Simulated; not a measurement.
## Geometry relaxation, with input and output: AlF$_{4}$ (charge −1)

AlF$_{4}$, charge −1, SMILES [F][Al-]([F])([F])[F], computed with B3LYP/def2-SVP, RKS.

The geometry comes from this level: PBE0-D4/def2-TZVPD. Figures and captions count atoms from 1; the log counts them from 0 in places.

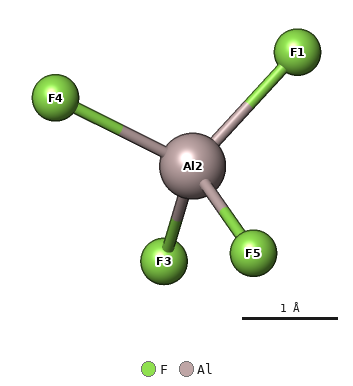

**Figure 1.** The input geometry (ball-and-stick view, seen at a tilt; atoms are numbered from 1 in the order of the input). Sticks mark near contacts. Bond lengths as drawn: Al–F 1.69 Å.

## Input file
```yaml
basis:
  gaussian:
    orbitals: def2-SVP
crystal:
  periodic: [false, false, false]
  atoms:
    - {symbol: F, position_ang: [-0.101500, -0.294000, 1.660000]}
    - {symbol: Al, position_ang: [-0.000000, 0.000000, 0.000000]}
    - {symbol: F, position_ang: [-1.343000, 0.895800, -0.496200]}
    - {symbol: F, position_ang: [0.034500, -1.469900, -0.831000]}
    - {symbol: F, position_ang: [1.409900, 0.868100, -0.332800]}
total_charge: -1
hamiltonian:
  xc: {name: B3LYP}
relax: {}
```

Machine: 1 thread of Arm Neoverse V2, 24 GiB of memory available, shared host.

Launch command:
```bash
dft run input.yaml --threads 1 --pin off --max-ram 3480MiB --events-out events.jsonl --progress --plain --runs-dir runs
```

## The program's output
```
The last accepted step is kept in runs//last_step.txt (removed where the run ends without a failure and the disk answers)
Functional definition: B3LYP
  name "B3LYP"
  parameter a0 = 0.2
  parameter ax = 0.72
  parameter ac = 0.81
  exchange = (1 - a0 - ax)*slater_x + ax*b88_x + a0*exact_x
  correlation = (1 - ac)*vwn_rpa_c + ac*lyp_c
706 factors; integrals over basis functions are off by at most 3.2e-4 eV
mean field evaluation 1: about -17463.5145 eV, gradient 2.5e1 eV
mean field evaluation 2: about -17462.5649 eV, gradient 3.7e1 eV
mean field evaluation 4: about -17464.5450 eV, gradient 1.0e-1 eV
mean field evaluation 8: about -17464.5651 eV, gradient 1.6e-3 eV
mean field -17464.56512771 eV, -641.8109305360 hartree, gradient 1.7e-5 eV, S^2 0.000000; 0 other end points of the search recorded, 0 dependent functions left out
the calculation of the forces begins
reference -17464.56535646 eV, -641.8109389422 hartree; 25, 25 occupied and 49, 49 virtual orbitals, 706 factors
relax step   1: F+E_penalty+E_count = -17464.56512771 eV  Δ(F+E_penalty+E_count) = +0.000e0 eV  max|allowed force component| = 3.156e-1 eV/Å  Δτ_max = 0.0000 Å  (21 SCF iters, accepted)
these checks for a lower state are left out or cut short: starts, cluster_reference, orbital_swaps, neighbouring_geometries, increment
706 factors; integrals over basis functions are off by at most 3.2e-4 eV
mean field evaluation 16: about -17464.5700 eV, gradient 1.6e-5 eV
mean field -17464.57003958 eV, -641.8111110439 hartree, gradient 1.3e-5 eV, S^2 0.000000; 0 other end points of the search recorded, 0 dependent functions left out
the calculation of the forces begins
reference -17464.57026832 eV, -641.8111194500 hartree; 25, 25 occupied and 49, 49 virtual orbitals, 706 factors
relax step   2: F+E_penalty+E_count = -17464.57003958 eV  Δ(F+E_penalty+E_count) = -4.912e-3 eV  max|allowed force component| = 1.741e-1 eV/Å  Δτ_max = 0.0049 Å  (25 SCF iters, accepted)
these checks for a lower state are left out or cut short: starts, cluster_reference, orbital_swaps, neighbouring_geometries, increment
706 factors; integrals over basis functions are off by at most 3.3e-4 eV
mean field -17464.57223862 eV, -641.8111918570 hartree, gradient 1.4e-5 eV, S^2 0.000000; 0 other end points of the search recorded, 0 dependent functions left out
the calculation of the forces begins
reference -17464.57246734 eV, -641.8112002625 hartree; 25, 25 occupied and 49, 49 virtual orbitals, 706 factors
relax step   3: F+E_penalty+E_count = -17464.57223862 eV  Δ(F+E_penalty+E_count) = -2.199e-3 eV  max|allowed force component| = 3.176e-3 eV/Å  Δτ_max = 0.0061 Å  (25 SCF iters, accepted)
706 factors; integrals over basis functions are off by at most 3.3e-4 eV
mean field evaluation 32: about -17464.5530 eV, gradient 9.9e-2 eV
```

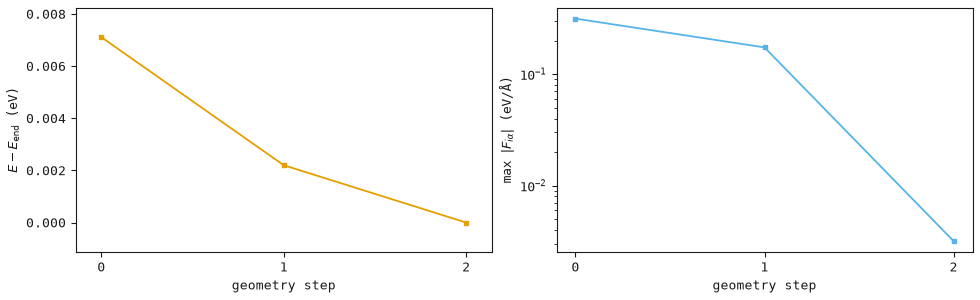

**Figure 2.** Progress of the relaxation, step by step (the first geometry is step 0 here and step 1 in the log). The largest moves after the best rigid fit, 0.011 Å, are those of F1, F3, F4 and F5. Al stays in place. Among the contacts that change: Al2–F3 1.689 → 1.700 Å. After 2 geometry steps the energy has fallen by 0.007 eV. Largest force component: 0.32 eV/Å at the start, 0.0032 eV/Å at the end. (Atoms are counted from 1 in the order of the input.)

```
mean field -17464.57223862 eV, -641.8111918570 hartree, gradient 1.4e-5 eV, S^2 0.000000; 1 other end points of the search recorded, 0 dependent functions left out
the calculation of the forces begins
reference -17464.57246734 eV, -641.8112002625 hartree; 25, 25 occupied and 49, 49 virtual orbitals, 706 factors
Total energy: -17464.57246734 eV, -641.8112002625 hartree
Atom 0 at    -0.102164    -0.295935     1.670849 Å, force    -0.000197    -0.000548     0.003176 eV/Å
Atom 1 at    -0.000019     0.000003    -0.000001 Å, force    -0.000038    -0.000071     0.000018 eV/Å
Atom 2 at    -1.351803     0.901661    -0.499446 Å, force    -0.002565     0.001727    -0.000949 eV/Å
Atom 3 at     0.034734    -1.479507    -0.836420 Å, force     0.000070    -0.002801    -0.001595 eV/Å
Atom 4 at     1.419152     0.873778    -0.334983 Å, force     0.002730     0.001693    -0.000651 eV/Å
Dipole moment:     0.000002     0.000006    -0.000002 e Å
```

## Trajectory as extended XYZ (Å, eV, eV/Å), 3 frames, from step=1 to step=3
```
5
Properties=species:S:1:pos:R:3:forces:R:3 step=1 energy=-17464.56513
F    -0.1015   -0.2940    1.6600   -0.0192  -0.0559   0.3156
Al    0.0000    0.0000    0.0000   -0.0011  -0.0007   0.0002
F    -1.3430    0.8958   -0.4962   -0.2555   0.1704  -0.0944
F     0.0345   -1.4699   -0.8310    0.0066  -0.2793  -0.1579
F     1.4099    0.8681   -0.3328    0.2692   0.1656  -0.0635
5
Properties=species:S:1:pos:R:3:forces:R:3 step=2 energy=-17464.57004
F    -0.1018   -0.2949    1.6648   -0.0106  -0.0308   0.1741
Al    0.0000    0.0000    0.0000   -0.0007  -0.0005   0.0001
F    -1.3469    0.8984   -0.4976   -0.1409   0.0940  -0.0520
F     0.0346   -1.4742   -0.8334    0.0037  -0.1541  -0.0871
F     1.4140    0.8706   -0.3338    0.1485   0.0914  -0.0350
5
Properties=species:S:1:pos:R:3:forces:R:3 step=3 energy=-17464.57224
F    -0.1022   -0.2959    1.6708   -0.0002  -0.0005   0.0032
Al    0.0000    0.0000    0.0000    0.0000  -0.0001   0.0000
F    -1.3518    0.9017   -0.4994   -0.0026   0.0017  -0.0009
F     0.0347   -1.4795   -0.8364    0.0001  -0.0028  -0.0016
F     1.4192    0.8738   -0.3350    0.0027   0.0017  -0.0007
```

## Summary

- outcome: converged
- total energy: −641.811200 hartree
- basis functions: 74
- largest force: 0.003 eV/Å
- SCF solution under orbital rotations: stable
- wall time: 6.6 s
- peak memory: 0.14 GiB
